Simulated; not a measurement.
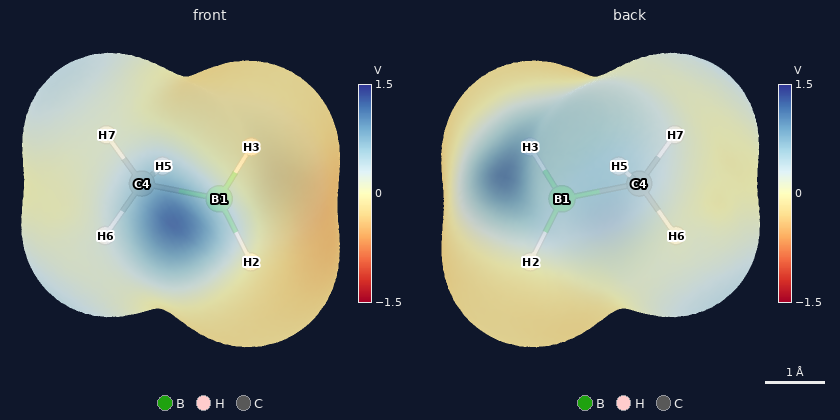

Figure 1: CH5B. The electrostatic potential painted on the density surface at 0.001 e/bohr³, seen from the front and from behind; red is negative and blue positive.

The calculation used RKS BHLYP-D4/def2-SVP.

```yaml
atoms:
  - { symbol: B, position_ang: [-0.0180, 0.0177, -0.0137] }
  - { symbol: H, position_ang: [0.0050, 0.2419, 1.1665] }
  - { symbol: H, position_ang: [1.0106, -0.3010, -0.5466] }
  - { symbol: C, position_ang: [-1.3546, 0.0562, -0.8061] }
  - { symbol: H, position_ang: [-1.7607, -0.9635, -0.6845] }
  - { symbol: H, position_ang: [-2.1087, 0.7317, -0.3949] }
  - { symbol: H, position_ang: [-1.2481, 0.2169, -1.8814] }
```

> Where is the surface potential most negative and most positive?

The most negative region (about −0.5 V) lies over H2, the most positive (about +1.2 V) over B1.

Timing: the BHLYP-D4/def2-SVP relaxation behind this (7 atoms in its input) took 12 s of wall time on one thread of Arm Neoverse V2, with a peak memory of 0.1 GiB. The host was shared, so the time is rough. The program was a development build.
